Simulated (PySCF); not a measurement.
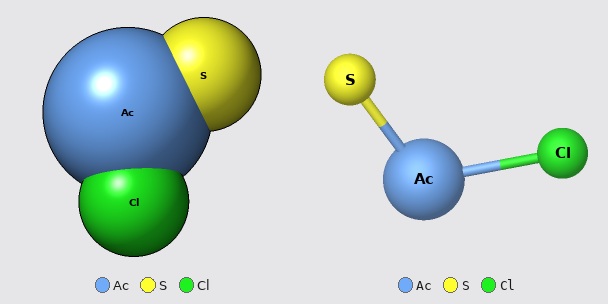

Both panels show the same species.

Charge 0, singlet. The geometry was computed by an optimisation with B3LYP/RSC97/def2-SVP with core potentials.

**Give the formula.**

AcSCl, 3 atoms: 1 actinium, 1 sulfur and 1 chlorine.

**How many bonds of each kind are drawn?**

1 Ac–S, 1 Ac–Cl. Sticks follow a distance rule.

More results for the same structure follow; atom numbers are the same in all pictures, views and colours differ.

### Symmetry

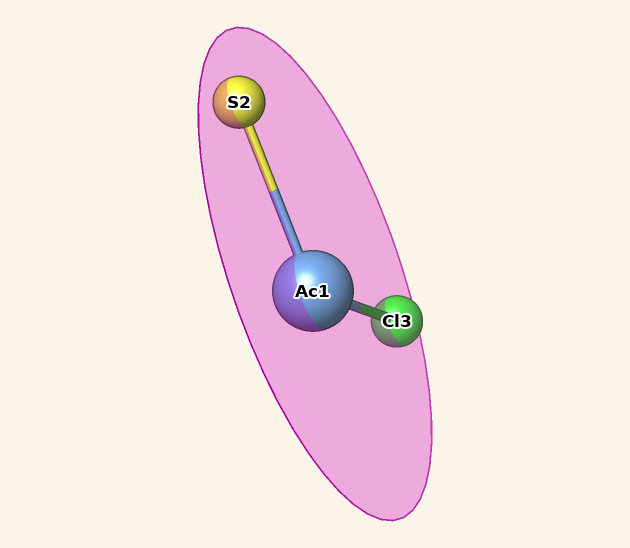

A disc through the centre of mass is drawn in. Distant atoms are faded towards the background colour.

**Is the plane of the disc a mirror plane of the structure?**

Yes. The reflection leaves Ac1, S2, Cl3 in place. The point group is Cs.

### Dipole moment

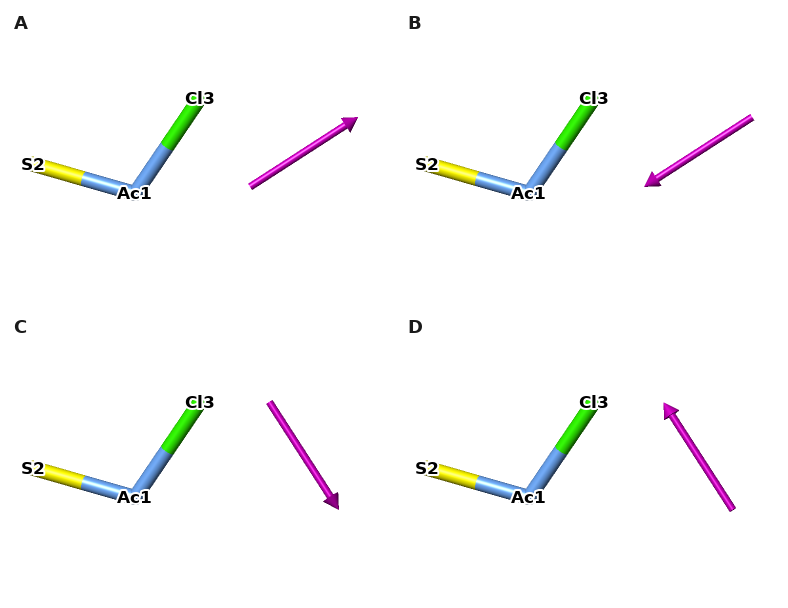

The same molecule four times, each with an arrow. Method: RKS-based B3LYP, Ac Stuttgart RSC 1997 with ECP60, S def2-SVP, Cl def2-SVP; scalar-relativistic core potentials; density fitting (PySCF 2.14.0).

**Which arrow points along the dipole moment, from the negative to the positive end?**

C. The dipole moment is 8.86 D; it points from the side of S2 to the side of Ac1 (the outermost atoms at the two ends).

### Bond orders

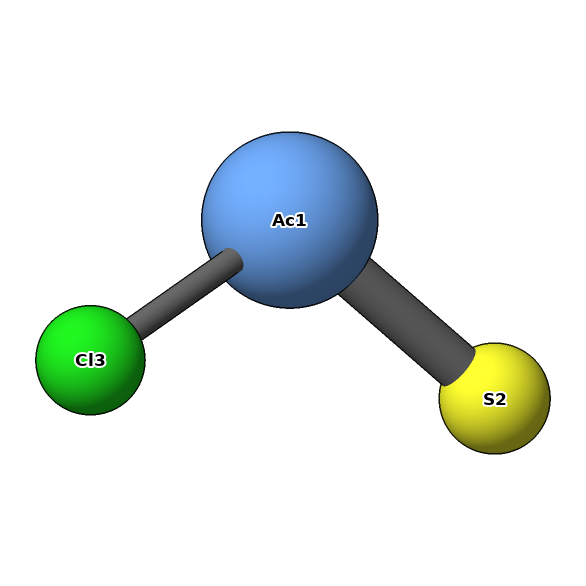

The thickness of each stick grows with its Mayer bond order. Method: B3LYP/RSC97/def2-SVP, core potentials on Ac (PySCF 2.14.0).

List the Mayer bond orders of Ac1–S2, Ac1–Cl3.

```
   bond  Mayer order  length (Å)
 Ac1–S2         2.55       2.511
Ac1–Cl3         1.27       2.704
```

### Charges

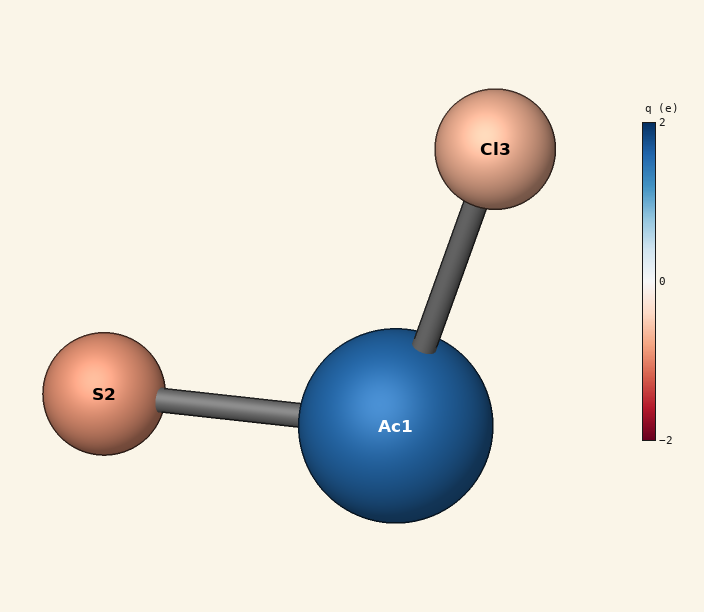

Atoms are coloured by their atomic polar tensor charges. Method: RKS-based B3LYP, Ac Stuttgart RSC 1997 with ECP60, S def2-SVP, Cl def2-SVP; scalar-relativistic core potentials; density fitting (PySCF 2.14.0).

List the atomic polar tensor charges.

| atom | value (e) |
| --- | --- |
| Ac1 | 1.56 |
| S2 | −0.87 |
| Cl3 | −0.68 |

The search tried a few shapes and spins; others may lie lower.

Time and hardware: the PySCF run behind this (3 atoms in its input) took 60 s of wall time on 4 threads (processor not recorded).
